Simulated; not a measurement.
**CH3NO (Nitrosomethane) at CCSD(T)/def2-TZVP**

What is the electronic atomisation energy of CH3NO (Nitrosomethane) at CCSD(T)/def2-TZVP? 

The results are computed with an electronic-structure code.

49 further runs of the same task are left out: 49 set aside as unsound or not needed.

### Step 1. Starting point

CH3NO has 6 atoms, charge 0, and is taken as a singlet. SMILES: `CN=O`. Geometry: relaxed at PBE0-D4/def2-TZVP.

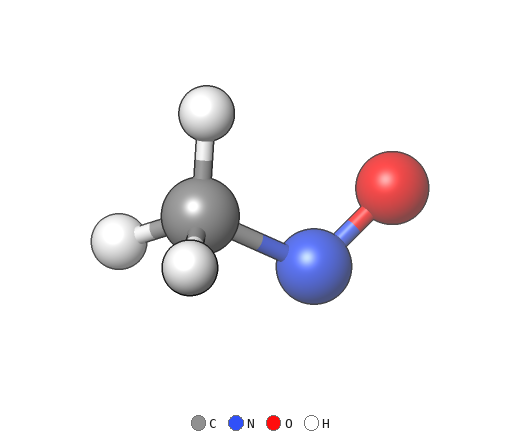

Viewed from a chosen angle; carbon grey, nitrogen blue, oxygen red, hydrogen white.

### Step 2. A single-point energy at CCSD(T)/def2-TZVP

File molecule.yaml:

```yaml
crystal:
  periodic: [false, false, false]
  atoms:
    - {symbol: C, position_ang: [-0.173320, 0.295060, -0.257500]}
    - {symbol: "N", position_ang: [-0.093510, -0.930080, 0.547430]}
    - {symbol: O, position_ang: [0.960290, -1.089300, 1.083500]}
    - {symbol: H, position_ang: [-0.434830, -0.011430, -1.274170]}
    - {symbol: H, position_ang: [-1.017200, 0.873040, 0.129410]}
    - {symbol: H, position_ang: [0.758570, 0.862730, -0.228690]}
basis:
  gaussian: {orbitals: def2-TZVP}
correlation: {method: ccsd_t, frozen_orbitals: {C: 1, H: 0, "N": 1, O: 1}}
accuracy: high
scf: {omitted_lower_state_checks: [cluster_reference, increment]}
```

Started as:

```sh
$ dft run molecule.yaml --threads 1 --pin off --max-ram 3480MiB --events-out events.jsonl --progress --plain --runs-dir runs
```

The log of the run, cut to the lines that bear on the results:

```text
Warning: RAYON_NUM_THREADS=1 ignored (pool sized by the plan → 1); use --threads N
Functional definition: HF
  name "HF"
[...]
1993 factors; integrals over basis functions are off by at most 3.9e-9 eV
[...]
mean field -4596.01617598 eV, -168.9004791757 hartree, gradient 2.1e-8 eV, S^2 0.000000; 0 other end points of the search recorded, 0 dependent functions left out; unrestricted orbitals would lower it
3 core orbitals not correlated: weight in the atoms' cores, before any rotation towards them, 1.000 or more for the frozen orbitals, at most 0.000 for the correlated occupied ones
reference -4596.01617598 eV, -168.9004791757 hartree; 9, 9 occupied and 99, 99 virtual orbitals, 1993 factors
second order -16.17383727 eV of doubles, -0.00000000 eV of singles
cycle   1  -16.06222327 eV  change    1.1e-1 eV  update   9.9e-2
[...]
cycle  28  -16.66586948 eV  change   1.5e-10 eV  update  4.1e-10
perturbative correction -0.72151113 eV, -0.0265150448 hartree
Total energy: -4613.40355659 eV, -169.5394536275 hartree
Checks for a lower state left out: cluster_reference, increment
```

It took 35 s on 1 thread of Arm Neoverse V1, shared host; peak memory 0.95 GiB.

### Step 3. The C atom

File run.yaml:

```yaml
crystal:
  periodic: [false, false, false]
  atoms:
    - {symbol: C, position_ang: [0.000000, 0.000000, 0.000000]}
basis:
  gaussian:
    orbitals: def2-TZVP
correlation:
  method: ccsd_t
  frozen_orbitals: {C: 1}
accuracy: high
scf:
  omitted_lower_state_checks: [cluster_reference, increment]
magnetization:
  spin_polarized: true
  initial_magnetization: 2
```

Started as:

```sh
$ dft run run.yaml --threads 1 --pin off --max-ram 3480MiB --events-out events.jsonl --progress --plain --runs-dir runs
```

The log of the run, cut to the lines that bear on the results:

```text
Warning: RAYON_NUM_THREADS=1 ignored (pool sized by the plan → 1); use --threads N
[... 2 set-up lines as earlier in the session ...]
[...]
312 factors; integrals over basis functions are off by at most 3.1e-9 eV
[...]
mean field -1025.66459998 eV, -37.6924788288 hartree, gradient 9.3e-9 eV, S^2 2.009981; 3 other end points of the search recorded, 0 dependent functions left out
1 core orbitals not correlated: weight in the atoms' cores, before any rotation towards them, 1.000 or more for the frozen orbitals, at most 0.000 for the correlated occupied ones
reference -1025.66459998 eV, -37.6924788288 hartree; 3, 1 occupied and 27, 29 virtual orbitals, 312 factors
second order -1.79895168 eV of doubles, -0.00000000 eV of singles
cycle   1  -2.16641222 eV  change   -3.7e-1 eV  update   4.6e-2
[...]
cycle  17  -2.35434124 eV  change   1.8e-10 eV  update  7.8e-11
perturbative correction -0.05525545 eV, -0.0020306005 hartree
Total energy: -1028.07419667 eV, -37.7810298740 hartree
Checks for a lower state left out: cluster_reference, increment
```

It took 0.36 s on 1 thread of Arm Neoverse V1, shared host.

### Step 4. The H atom: the energy at UHF/def2-TZVP

File input.yaml:

```yaml
crystal:
  periodic: [false, false, false]
  atoms:
    - {symbol: H, position_ang: [0.000000, 0.000000, 0.000000]}
basis:
  gaussian:
    orbitals: def2-TZVP
magnetization:
  spin_polarized: true
  initial_magnetization: 1
hamiltonian:
  xc: hf
accuracy: high
```

Run the same way, it converges to -0.49981 Eh (log not shown).

### Step 5. The N atom, same level

File run.yaml:

```yaml
crystal:
  periodic: [false, false, false]
  atoms:
    - {symbol: N, position_ang: [0.000000, 0.000000, 0.000000]}
basis:
  gaussian: {orbitals: def2-TZVP}
magnetization: {spin_polarized: true, initial_magnetization: 3}
correlation: {method: ccsd_t, frozen_orbitals: {"N": 1}}
accuracy: high
scf: {omitted_lower_state_checks: [cluster_reference, increment]}
```

Run the same way, it converges to -54.51594 Eh (log not shown).

### Step 6. The O atom, same level

File molecule.yaml:

```yaml
crystal:
  periodic: [false, false, false]
  atoms:
    - {symbol: O, position_ang: [0.000000, 0.000000, 0.000000]}
basis:
  gaussian:
    orbitals: def2-TZVP
total_charge: 0
magnetization:
  spin_polarized: true
  initial_magnetization: 2
correlation:
  method: ccsd_t
  frozen_orbitals: {O: 1}
accuracy: high
scf:
  omitted_lower_state_checks: [cluster_reference, increment]
```

Run the same way, it converges to -74.97675 Eh (log not shown).

### Step 7. Summary of results

Level: CCSD(T)/def2-TZVP, 3 core orbitals frozen.

```
                                             quantity          value
                               molecule: total energy  -169.53945 Eh
molecule: correlation energy (3 core orbitals frozen)     -639.0 mEh
                             molecule: (T) correction     -26.52 mEh
                              molecule: T1 diagnostic          0.015
                                 C atom: total energy   -37.78103 Eh
   C atom: correlation energy (1 core orbital frozen)      -88.6 mEh
                               C atom: (T) correction      -2.03 mEh
            C atom: ⟨S²⟩ of the reference determinant          2.010
                                C atom: T1 diagnostic          0.009
                                 H atom: total energy    -0.49981 Eh
                                         H atom: ⟨S²⟩          0.750
                                 N atom: total energy   -54.51594 Eh
   N atom: correlation energy (1 core orbital frozen)     -113.2 mEh
                               N atom: (T) correction      -2.26 mEh
            N atom: ⟨S²⟩ of the reference determinant          3.758
                                N atom: T1 diagnostic          0.006
                                 O atom: total energy   -74.97675 Eh
   O atom: correlation energy (1 core orbital frozen)     -161.1 mEh
                               O atom: (T) correction      -2.85 mEh
            O atom: ⟨S²⟩ of the reference determinant          2.008
                                O atom: T1 diagnostic          0.006
                        electronic atomisation energy      20.852 eV
```

In words: Taking the molecule apart into free atoms costs 20.85 eV (2012 kJ/mol), before zero-point energy and without spin-orbit coupling. The restricted solution (molecule) is unstable to spin breaking: an unrestricted one lies lower. The triples (molecule) make up 4.1 % of the correlation energy. The triples (C atom) make up 2.3 % of the correlation energy. The triples (N atom) make up 2.0 % of the correlation energy. The triples (O atom) make up 1.8 % of the correlation energy.
